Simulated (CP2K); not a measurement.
# BH2O2F (SMILES OB(O)F): AM1

Aim: the vertical electron affinity of BH2O2F at AM1, from 2 runs. 

Program for the calculation: CP2K 2026.2.

3 further runs of the same task are left out: 3 that didn't finish.

## (1) Starting point

BH2O2F: 6 atoms, total charge 0, spin state singlet. SMILES: `OB(O)F`. Geometry: relaxed at PBE0-D4/def2-TZVP. This is one conformer, not always the lowest.

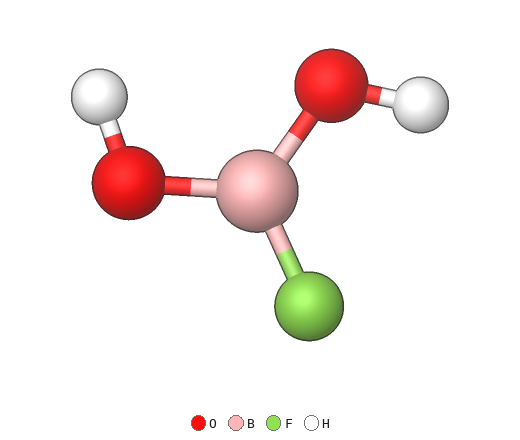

Viewed from a chosen angle; oxygen red, boron pink, fluorine green, hydrogen white.

## (2) A single-point energy at AM1

job.inp

```
&global
    project_name job
    run_type ENERGY
    print_level MEDIUM
&end global

&force_eval
    method QS
    &dft
        charge 0
        multiplicity 1
        &qs
            method AM1
            eps_default 1.0E-10
            &se
                &coulomb
                    cutoff [angstrom] 50
                    rc_range [angstrom] 0
                &end coulomb
                &exchange
                    cutoff [angstrom] 50
                    rc_range [angstrom] 0
                &end exchange
            &end se
        &end qs
        &poisson
            periodic NONE
            poisson_solver ANALYTIC
        &end poisson
        &scf
            scf_guess ATOMIC
            eps_scf 1.0E-07
            max_scf 80
            added_mos 2
            &diagonalization
                algorithm STANDARD
            &end diagonalization
            &mixing
                method DIRECT_P_MIXING
                alpha 0.4
            &end mixing
        &end scf
        &print
            &moments
                periodic F
                reference COM
                max_moment 1
            &end moments
            &mo ON
                energies T
                occupation_numbers T
                ndigits 6
                &each
                    qs_scf 0
                &end each
                add_last NUMERIC
            &end mo
            &hirshfeld OFF
            &end hirshfeld
        &end print
    &end dft
    &subsys
        &cell
            abc [angstrom] 18.5 18.3 18
            periodic NONE
        &end cell
        &coord
            O     -0.477500     0.971000    -0.208400
            B     -0.023800    -0.307500    -0.106500
            O      0.989400    -0.635200     0.726100
            F     -0.573100    -1.280600    -0.833200
            H     -1.198900     1.066100    -0.834300
            H      1.326000     0.122200     1.210000
        &end coord
        &topology
            &center_coordinates
            &end center_coordinates
        &end topology
    &end subsys
&end force_eval
```

On the command line:

```console
$ OMP_NUM_THREADS=1 cp2k.psmp job.inp > job.out
```

The program printed:

```text
CP2K| version string:                                       CP2K version 2026.2
[...]
 GLOBAL| Method name                                                        CP2K
[...]
 GLOBAL| Run type                                                         ENERGY
[...]
                             - Atoms:                                          6
[...]
                             - Spherical basis functions:                     18
[...]
 Number of electrons:                                                         24
[...]
     1 P_Mix/Diag. 0.40E+00    0.0     0.68173222       -39.7503333292 -3.98E+01
[...]
    18 DIIS/Diag.  0.35E-07    0.0     0.00000007       -45.1456582413 -8.53E-14
  *** SCF run converged in    18 steps ***
  Core-core repulsion energy [eV]:                           1490.57481364095952
  Core Hamiltonian energy [eV]:                             -2051.33604967898509
  Two-electron integral energy [eV]:                        -1335.42919964450743
  Electronic energy [eV]:                                   -2719.05064950123869
  Total energy [eV]:                                        -1228.47583586027918
  Atomic reference energy [eV]:                              1217.38755606291420
  Heat of formation [kcal/mol]:                              -255.70182689982249
[...]
 SE_DIPOLE| Moment [Debye]          0.43224533      -1.56571397       0.01418703
 SE_DIPOLE| Derivative [a.u.]       0.00000000       0.00000000       0.00000000
 ENERGY| Total FORCE_EVAL ( QS ) energy [hartree]            -45.145658241276507
[...]
```

It took 0.22 s on 1 thread of Arm Neoverse V2, shared host.

## (3) The doublet anion at the same level

calc.inp

```
&GLOBAL
  PROJECT calc
  RUN_TYPE ENERGY
  PRINT_LEVEL MEDIUM
&END GLOBAL

&FORCE_EVAL
  METHOD QUICKSTEP
  &DFT
    CHARGE -1
    MULTIPLICITY 2
    LSD T
    &QS
      METHOD AM1
      EPS_DEFAULT 1.0E-10
      &SE
        &COULOMB
          CUTOFF [angstrom] 50
          RC_RANGE [angstrom] 0
        &END COULOMB
        &EXCHANGE
          CUTOFF [angstrom] 50
          RC_RANGE [angstrom] 0
        &END EXCHANGE
      &END SE
    &END QS
    &POISSON
      PERIODIC NONE
      POISSON_SOLVER ANALYTIC
    &END POISSON
    &SCF
      SCF_GUESS ATOMIC
      EPS_SCF 1.0E-07
      MAX_SCF 80
      ADDED_MOS 2
      &DIAGONALIZATION
        ALGORITHM STANDARD
      &END DIAGONALIZATION
      &MIXING
        METHOD DIRECT_P_MIXING
        ALPHA 0.4
      &END MIXING
    &END SCF
    &PRINT
      &MOMENTS
        PERIODIC F
        REFERENCE COM
        MAX_MOMENT 1
      &END MOMENTS
      &MO ON
        ENERGIES T
        OCCUPATION_NUMBERS T
        NDIGITS 6
        &EACH
          QS_SCF 0
        &END EACH
        ADD_LAST NUMERIC
      &END MO
      &HIRSHFELD OFF
      &END HIRSHFELD
    &END PRINT
  &END DFT
  &SUBSYS
    &CELL
      ABC 18.5 18.3 18
      PERIODIC NONE
    &END CELL
    &COORD
      O     -0.477500     0.971000    -0.208400
      B     -0.023800    -0.307500    -0.106500
      O      0.989400    -0.635200     0.726100
      F     -0.573100    -1.280600    -0.833200
      H     -1.198900     1.066100    -0.834300
      H      1.326000     0.122200     1.210000
    &END COORD
    &TOPOLOGY
      &CENTER_COORDINATES
      &END CENTER_COORDINATES
    &END TOPOLOGY
  &END SUBSYS
&END FORCE_EVAL
```

On the command line:

```console
$ OMP_NUM_THREADS=1 cp2k.psmp calc.inp > calc.out
```

The program printed:

```text
CP2K| version string:                                       CP2K version 2026.2
[...]
 GLOBAL| Method name                                                        CP2K
[...]
 GLOBAL| Run type                                                         ENERGY
[...]
                             - Atoms:                                          6
[...]
                             - Spherical basis functions:                     18
[...]
 Number of electrons:                                                         13
[...]
     1 P_Mix/Diag. 0.40E+00    0.0     0.43181134       -40.1178618971 -4.01E+01
[...]
    36 DIIS/Diag.  0.75E-07    0.0     0.00000010       -45.0840017048 -2.49E-13
  *** SCF run converged in    36 steps ***
  Core-core repulsion energy [eV]:                           1490.57481364095952
  Core Hamiltonian energy [eV]:                             -2092.88518696217761
  Two-electron integral energy [eV]:                        -1248.97540571767468
  Electronic energy [eV]:                                   -2717.37288982101518
  Total energy [eV]:                                        -1226.79807618005543
  Atomic reference energy [eV]:                              1217.38755606291420
  Heat of formation [kcal/mol]:                              -217.01176647818525
[...]
 SE_DIPOLE| Moment [Debye]          0.68277849      -0.24635557       0.55435075
 SE_DIPOLE| Derivative [a.u.]       0.00000000       0.00000000       0.00000000
 ENERGY| Total FORCE_EVAL ( QS ) energy [hartree]            -45.084001704840581
[...]
```

Run time: 0.26 s. Hardware: 1 thread of Arm Neoverse V2, shared host.

## (4) What came out

At AM1:

| quantity | value |
| --- | --- |
| singlet BH2O2F: total energy | -45.14566 Eh |
| singlet BH2O2F: dipole moment | 1.62 D |
| singlet BH2O2F: HOMO energy | -12.99 eV |
| singlet BH2O2F: LUMO energy | 1.92 eV |
| singlet BH2O2F: HOMO–LUMO gap | 14.90 eV |
| singlet BH2O2F: heat of formation | -255.7 kcal/mol |
| doublet anion: total energy | -45.08400 Eh |
| doublet anion: HOMO energy (highest over α and β) | 1.43 eV |
| doublet anion: LUMO energy (lowest over α and β) | 10.21 eV |
| doublet anion: heat of formation | -217.0 kcal/mol |
| vertical electron affinity (to the doublet anion) | -1.678 eV |

In words: The anion lies 1.68 eV (162 kJ/mol) above the neutral: the electron isn't bound at this level. The HOMO (doublet anion) lies at positive energy, 1.43 eV: the electron is unbound at this level or held by a compact basis; values depend on the basis.
